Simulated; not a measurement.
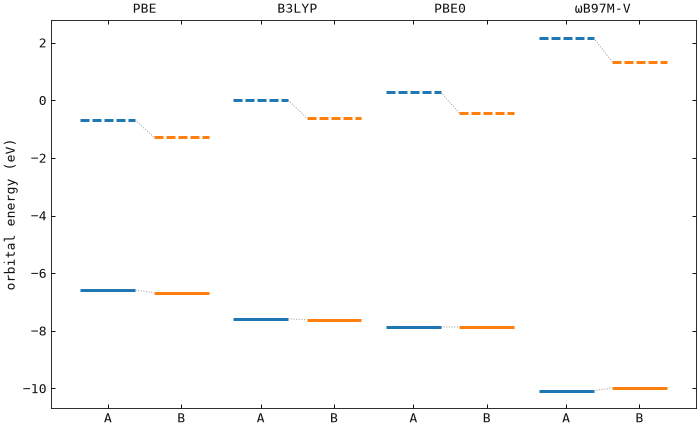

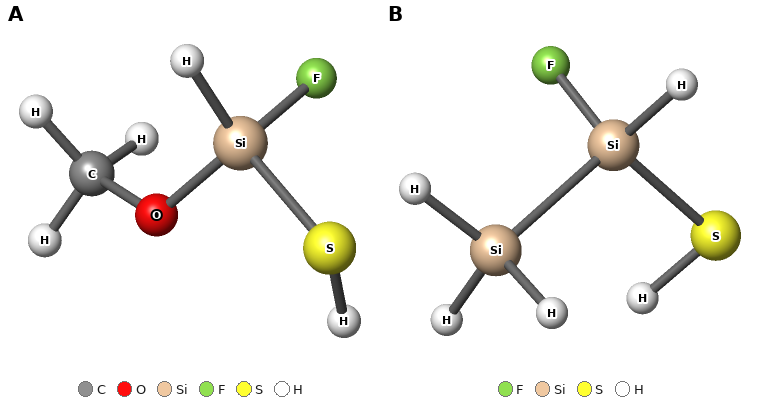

One change: A, CH₅FOSSi (SMILES CO[Si@H](F)S), becomes B, Si₂H₅SF (SMILES F[Si@@H]([SiH3])S). CH₃O (bound through O) on Si is replaced by SiH₃. HOMO (solid) and LUMO (dashed) computed in def2-TZVPP at PBE0-D4/def2-TZVP geometries, both minima by their frequencies, gas phase. Empty levels above zero depend strongly on the basis.

> What does the change do to HOMO and LUMO?

PBE: the HOMO falls by 0.08 eV, the LUMO falls by 0.60 eV, and the separation goes from 5.90 to 5.39 eV. B3LYP: the HOMO falls by 0.04 eV, the LUMO falls by 0.61 eV, and the separation goes from 7.59 to 7.01 eV. PBE0: the HOMO hardly moves, the LUMO falls by 0.72 eV, and the separation goes from 8.14 to 7.42 eV. ωB97M-V: the HOMO rises by 0.09 eV, the LUMO falls by 0.81 eV, and the separation goes from 12.24 to 11.33 eV.

> Do the functionals agree on the effect?

They agree on the larger shifts, and differ in sign only where the shift is under 0.1 eV; the HOMO shift lies between −0.08 and 0.09 eV and the LUMO shift between −0.81 and −0.60 eV, while the separations themselves differ by up to 6.3 eV between functionals.

Note: one conformer of each flexible molecule.
